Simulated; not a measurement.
# The band structure of ZrSe₂

A single layer of ZrSe₂ with a hexagonal cell, 3.2 Å from its lowest to its highest nuclei; a = 3.764 Å in the plane. The bands below were computed with PBE (a plane-wave cutoff of 420 eV and 6 × 6 × 1 k-points). Dots are the computed points. Zero is the top of the valence band.

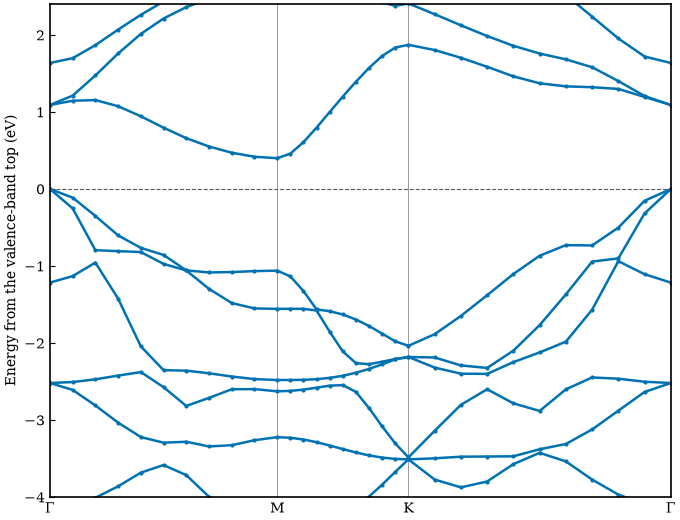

**Where on the path is the highest filled state?** At Γ.

**Where is the bottom of the conduction band?** At M.

**Is the gap on this path direct, and how large is it?** Indirect, 0.40 eV; the smallest vertical gap is 1.09 eV.

Gaps from PBE tend to fall short of measured ones, often by a third or more. Spin–orbit coupling isn't included.

Run time: 3.3 s on 4 threads of Arm Neoverse V1, shared host (SCF and bands, PBE, ZrSe2, 3 atoms, k-mesh 6×6×1, cutoff 420 eV).
